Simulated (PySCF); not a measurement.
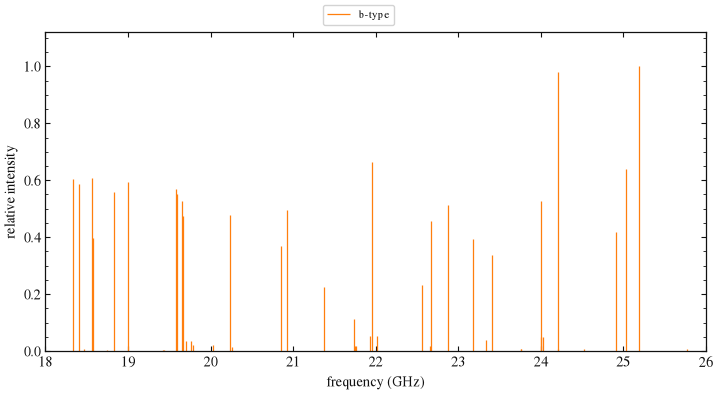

C₂H₂N₂Si, SMILES N#C[SiH2]C#N. Simulated rotational absorption lines between 18 and 26 GHz at 10 K: rigid rotor with the equilibrium constants and dipole of one optimised conformer (PBE0-D3(BJ)/def2-SVP, PySCF), commonest isotopes; no centrifugal distortion, hyperfine structure, internal rotation or nuclear-spin weights; lines within 1 MHz of each other are summed. Lines of different type are drawn apart.

> What are the rotational constants, and what kind of rotor is it?

Rotational constants A, B, C = 9.396, 2.276, 1.874 GHz; Ray's κ = −0.89, an asymmetric top on the prolate side.

> Assign the strongest lines, as J(Ka,Kc).

```
  GHz   upper   lower  type  relative intensity
25.19  5(1,5)  4(0,4)     b                1.00
24.21  7(0,7)  6(1,6)     b                0.98
21.95  4(1,4)  3(0,3)     b                0.66
25.04  5(2,4)  5(1,5)     b                0.64
```

Known limits of this run: coarse grid, loose stop and no frequency check, small forces are noise and the end may be a saddle.

Cost: the PBE0-D3(BJ)/def2-SVP geometry optimisation behind this (7 atoms in its input) took 14 s of wall time on one thread of Arm Neoverse V2, with a peak memory of 0.35 GiB. The host was shared with other jobs, which can slow a run.
